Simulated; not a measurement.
# Residual resistivity of an alloy: Ni(111) with 4 layers of random Ni-Fe, 2x2, part 2 of 3

How strongly does chemical disorder scatter in Ni(111) with 4 layers of random Ni-Fe, 2x2?

unnamed code; plane-wave DFT, PBE, PAW files, collinear spin; ballistic transport by layer matching (Landauer), zero bias; PAW set soft_1.

So far. Step 2 (With 4 alloy layers): Nearest the Fermi level spin up passes 2.20 of 2.49 channels of the lower lead and spin down 1.82 of 7.16.

### 3. With 8 alloy layers

System of this step: Ni(111) with 8 layers of random Ni-Fe, 2x2. The cell holds 56 atoms: 32 Ni and 24 Fe. Cell: a = 4.984 Å, b = 4.984 Å, c = 28.520 Å, α = 87.5°, β = 92.5°, γ = 120.0°. It derives from Ni. Regions: lead, 24 atoms (24 Ni); scattering region, 32 atoms (8 Ni and 24 Fe). The structure is stacked along c, and the current runs across the ab planes.

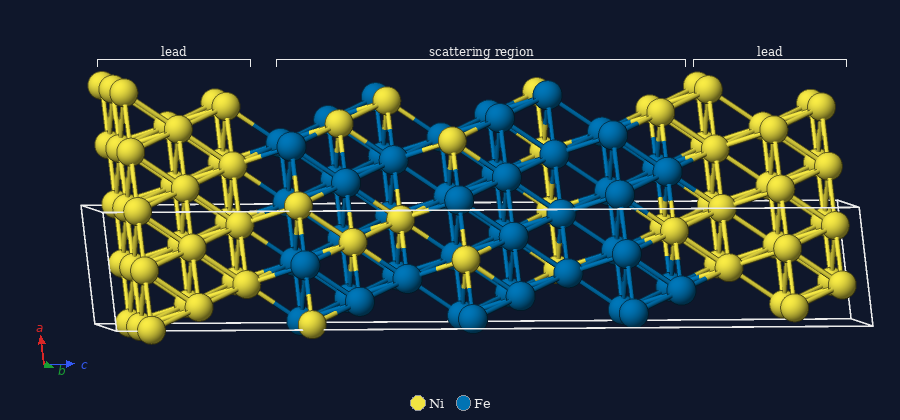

The cell of this step (nickel yellow, iron blue). 2×1×1 cells are drawn. Some periodic images of atoms are drawn too.

input.yaml reads:

```yaml
crystal:
  lattice:
    - [4.9836885938, 0.0, 0.0]
    - [-2.4918442969, 4.3160009268, 0.0]
    - [-1.2459221485, 0.7193334878, 28.4841528807]
  atoms:
    - { symbol: Ni, position: [0.005952381, 0.994047619, 0.0357142857], spin: 1.0 }
    - { symbol: Ni, position: [0.005952381, 0.494047619, 0.0357142857], spin: 1.0 }
    - { symbol: Ni, position: [0.505952381, 0.994047619, 0.0357142857], spin: 1.0 }
    - { symbol: Ni, position: [0.505952381, 0.494047619, 0.0357142857], spin: 1.0 }
    - { symbol: Ni, position: [0.1845238095, 0.3154761905, 0.1071428571], spin: 1.0 }
    - { symbol: Ni, position: [0.1845238095, 0.8154761905, 0.1071428571], spin: 1.0 }
    - { symbol: Ni, position: [0.6845238095, 0.3154761905, 0.1071428571], spin: 1.0 }
    - { symbol: Ni, position: [0.6845238095, 0.8154761905, 0.1071428571], spin: 1.0 }
    - { symbol: Ni, position: [0.3630952381, 0.1369047619, 0.1785714286], spin: 1.0 }
    - { symbol: Ni, position: [0.3630952381, 0.6369047619, 0.1785714286], spin: 1.0 }
    - { symbol: Ni, position: [0.8630952381, 0.1369047619, 0.1785714286], spin: 1.0 }
    - { symbol: Ni, position: [0.8630952381, 0.6369047619, 0.1785714286], spin: 1.0 }
    - { symbol: Ni, position: [0.0416666667, 0.9583333333, 0.25], spin: 1.0 }
    - { symbol: Fe, position: [0.0416666667, 0.4583333333, 0.25], spin: 3.0 }
    - { symbol: Fe, position: [0.5416666667, 0.9583333333, 0.25], spin: 3.0 }
    - { symbol: Fe, position: [0.5416666667, 0.4583333333, 0.25], spin: 3.0 }
    - { symbol: Fe, position: [0.2202380952, 0.2797619048, 0.3214285714], spin: 3.0 }
    - { symbol: Fe, position: [0.2202380952, 0.7797619048, 0.3214285714], spin: 3.0 }
    - { symbol: Fe, position: [0.7202380952, 0.2797619048, 0.3214285714], spin: 3.0 }
    - { symbol: Ni, position: [0.7202380952, 0.7797619048, 0.3214285714], spin: 1.0 }
    - { symbol: Fe, position: [0.3988095238, 0.1011904762, 0.3928571429], spin: 3.0 }
    - { symbol: Fe, position: [0.3988095238, 0.6011904762, 0.3928571429], spin: 3.0 }
    - { symbol: Fe, position: [0.8988095238, 0.1011904762, 0.3928571429], spin: 3.0 }
    - { symbol: Ni, position: [0.8988095238, 0.6011904762, 0.3928571429], spin: 1.0 }
    - { symbol: Fe, position: [0.0773809524, 0.9226190476, 0.4642857143], spin: 3.0 }
    - { symbol: Fe, position: [0.0773809524, 0.4226190476, 0.4642857143], spin: 3.0 }
    - { symbol: Ni, position: [0.5773809524, 0.9226190476, 0.4642857143], spin: 1.0 }
    - { symbol: Fe, position: [0.5773809524, 0.4226190476, 0.4642857143], spin: 3.0 }
    - { symbol: Fe, position: [0.255952381, 0.244047619, 0.5357142857], spin: 3.0 }
    - { symbol: Fe, position: [0.255952381, 0.744047619, 0.5357142857], spin: 3.0 }
    - { symbol: Fe, position: [0.755952381, 0.244047619, 0.5357142857], spin: 3.0 }
    - { symbol: Fe, position: [0.755952381, 0.744047619, 0.5357142857], spin: 3.0 }
    - { symbol: Ni, position: [0.4345238095, 0.0654761905, 0.6071428571], spin: 1.0 }
    - { symbol: Fe, position: [0.4345238095, 0.5654761905, 0.6071428571], spin: 3.0 }
    - { symbol: Ni, position: [0.9345238095, 0.0654761905, 0.6071428571], spin: 1.0 }
    - { symbol: Fe, position: [0.9345238095, 0.5654761905, 0.6071428571], spin: 3.0 }
    - { symbol: Fe, position: [0.1130952381, 0.8869047619, 0.6785714286], spin: 3.0 }
    - { symbol: Fe, position: [0.1130952381, 0.3869047619, 0.6785714286], spin: 3.0 }
    - { symbol: Fe, position: [0.6130952381, 0.8869047619, 0.6785714286], spin: 3.0 }
    - { symbol: Fe, position: [0.6130952381, 0.3869047619, 0.6785714286], spin: 3.0 }
    - { symbol: Fe, position: [0.2916666667, 0.2083333333, 0.75], spin: 3.0 }
    - { symbol: Fe, position: [0.2916666667, 0.7083333333, 0.75], spin: 3.0 }
    - { symbol: Ni, position: [0.7916666667, 0.2083333333, 0.75], spin: 1.0 }
    - { symbol: Ni, position: [0.7916666667, 0.7083333333, 0.75], spin: 1.0 }
    - { symbol: Ni, position: [0.4702380952, 0.0297619048, 0.8214285714], spin: 1.0 }
    - { symbol: Ni, position: [0.4702380952, 0.5297619048, 0.8214285714], spin: 1.0 }
    - { symbol: Ni, position: [0.9702380952, 0.0297619048, 0.8214285714], spin: 1.0 }
    - { symbol: Ni, position: [0.9702380952, 0.5297619048, 0.8214285714], spin: 1.0 }
    - { symbol: Ni, position: [0.1488095238, 0.8511904762, 0.8928571429], spin: 1.0 }
    - { symbol: Ni, position: [0.1488095238, 0.3511904762, 0.8928571429], spin: 1.0 }
    - { symbol: Ni, position: [0.6488095238, 0.8511904762, 0.8928571429], spin: 1.0 }
    - { symbol: Ni, position: [0.6488095238, 0.3511904762, 0.8928571429], spin: 1.0 }
    - { symbol: Ni, position: [0.3273809524, 0.1726190476, 0.9642857143], spin: 1.0 }
    - { symbol: Ni, position: [0.3273809524, 0.6726190476, 0.9642857143], spin: 1.0 }
    - { symbol: Ni, position: [0.8273809524, 0.1726190476, 0.9642857143], spin: 1.0 }
    - { symbol: Ni, position: [0.8273809524, 0.6726190476, 0.9642857143], spin: 1.0 }
magnetization:
  spin_polarized: true
kpoints:
  mp_grid: { grid: [5, 5, 1] }
hamiltonian:
  xc: pbe
  pseudopotentials: { kind: paw, paw: { folder: soft_1 } }
scf:
  occupations: { method: fermi_dirac, width: 0.1 }
output:
  transmission:
    leads: [[0, 4]]
    kmesh: [10, 10]
    e_range: [-0.05, 0.05]
    de: 0.05
  write_potential: true
  write_density: true
  volumetric_format: npy
```

Run with:

```
$ dft run input.yaml --threads 8 --pin off --max-ram 15360MiB --backend cpu --events-out ev --progress --plain --runs-dir out
```

Numbers of over 12 decimals in the logs are rounded to 6 here.

What it wrote:

```text
[...]
Crystal: 56 atoms, lattice volume = 612.683 Å³
Basis set: ecut = 420 eV, 11999 PW (Γ)
Bands: 639, of which v1, the nominal top of the filled ones, is band 480 counted from 1 (479 counted from 0)
Symmetry: 1 space group operations
[...]
k-points: 13 of 25 (time reversal used)
[...]
Starting moments: Σ|m| = 104 μB on 56 of 56 sites
[...]
SCF iter   1: F=—  HF=-294387.441194 eV  |F-HF|=—  |Δ(HF+E_count)|=         —  Δρ=1.25e-1 (↑1.25e-1 ↓6.98e-2)  dr2=1.17e2  dr2_m=3.81e1  M=67.773 μB ∫|m|=70.586 μB  β_m=0.30  ethr=3.10e-3  ⟨swp⟩=5.0  Hψ=50581  notcnv=0  defer=721
[...]
SCF iter  40: F=-294402.116567 eV  HF=-294402.116568 eV  |F-HF|=4.70e-8  |Δ(HF+E_count)|=   2.33e-9  Δρ=1.19e-6 (↑7.42e-7 ↓1.19e-6)  dr2=4.81e-8  dr2_m=8.37e-10  M=73.025 μB ∫|m|=78.442 μB  ethr=2.98e-12  ⟨swp⟩=7.8  Hψ=67118  notcnv=0
SCF 1 converged in 40 iterations: F = -294402.116567 eV  dr2 = 4.81e-8
[...]
transmission: 400 of 3952 steps passed
transmission: 796 of 3952 steps passed
[...]
transmission: 3952 of 3952 steps passed
some or all of what a close reads of its open shells is tried by no SCF: some or all of their fillings by name were not asked, since the model of its bands would take too long in so large a cell. Whether a lower state lies along it is not known (a run that goes on reads the state that it goes on from)
SCF converged after 40 iterations
Magnetization: 73.0248 μB (516.5124 up, 443.4876 down)
Absolute magnetization: 78.4921 μB (∫|ρ↑−ρ↓|, with the PAW one-centre terms)
[...]
Per-site moments (μB) at R_I (Å): [(0.701051, 1.027886), (0.701273, 1.027886), (0.700858, 1.027886), (0.697868, 1.027886), (0.676078, 1.027886), (0.674180, 1.027886), (0.704473, 1.027886), (0.670029, 1.027886), (0.719720, 1.027886), (0.690583, 1.027886), (0.718260, 1.027886), (0.715034, 1.027886), (0.683846, 1.027886), (2.437611, 1.027886), (2.525971, 1.027886), (2.518954, 1.027886), (2.227822, 1.027886), (2.321863,  [...]
Free energy (F): -294402.116567 eV
[...]
Internal energy: -294399.521642 eV  (E = F + TS)
E sigma→0 (E₀):  -294400.819105 eV
Entropy (-TS):   -2.594925 eV (-46.338 meV/atom)
Fermi energy:    18.496011 eV
[...]
--- Band table (eV; the first three rows and the last of 26) ---
  k-point 0 ↑: bands = [... 476 lower, 17.9478, 17.9562, 17.9587, 17.9646, 17.9732, 17.9804, 17.9887, 18.0018, ... 155 higher]
  k-point 1 ↑: bands = [... 476 lower, 17.8417, 17.8462, 17.8608, 17.8700, 17.8802, 17.8889, 17.8951, 17.9177, ... 155 higher]
  k-point 2 ↑: bands = [... 476 lower, 17.5954, 17.6141, 17.6281, 17.6442, 17.6580, 17.6741, 17.7103, 17.7236, ... 155 higher]
  k-point 12 ↓: bands = [... 476 lower, 19.2058, 19.2462, 19.2800, 19.3149, 19.3727, 19.4052, 19.4340, 19.4848, ... 155 higher]
--- Transmission ---
  basis      : 199 plane waves across, 38 finite elements along
  points     : 52, standing for a mesh of 10 x 10
[...]
channels       : 2.490000e0 up, 7.160000e0 down
[...]
junction   : crystal 0 to crystal 0, 0.69 to 27.14 Å
    transmission   : 1.851712e0 up, 1.418462e0 down
[...]
```

The job ended after 29 min (8 threads of Intel Xeon 6975P-C (Granite Rapids), shared host; peak memory 9.4 GiB; 3.4 h of CPU time).

This step gave:

| Item | Value |
| --- | --- |
| free energy | -294402.1166 eV |
| energy at zero smearing | -294400.8191 eV |
| Fermi energy | 18.50 eV |
| magnetization | 73.02 μB |
| absolute magnetization | 78.49 μB |
| transmission, spin up | 1.852 |
| transmission, spin down | 1.418 |
| step of the lead's potential | 16.3 meV |

Per spin. The transmission, zone mean by energy, zero at the Fermi level:

```tsv
energy (eV)	T up	T down
-0.0500	1.88	1.36
0.0000	1.85	1.42
0.0500	1.95	1.33
```

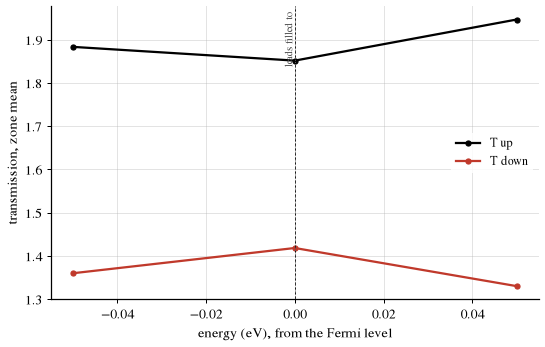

Transmission, zone mean against energy.

Nearest the Fermi level spin up passes 1.85 of 2.49 channels of the lower lead and spin down 1.42 of 7.16.

(Part 2 of 3 ends here.)

[Logs are printed without paths, hosts, clocks, repeated set-up lines and the standing remarks that a program may print on its own settings, such as how far it seeks lower states.]

[Hosts, paths, dates, database ids (printed as entryN), source tags and the programs' standing remarks are cut or masked in the printed files.]
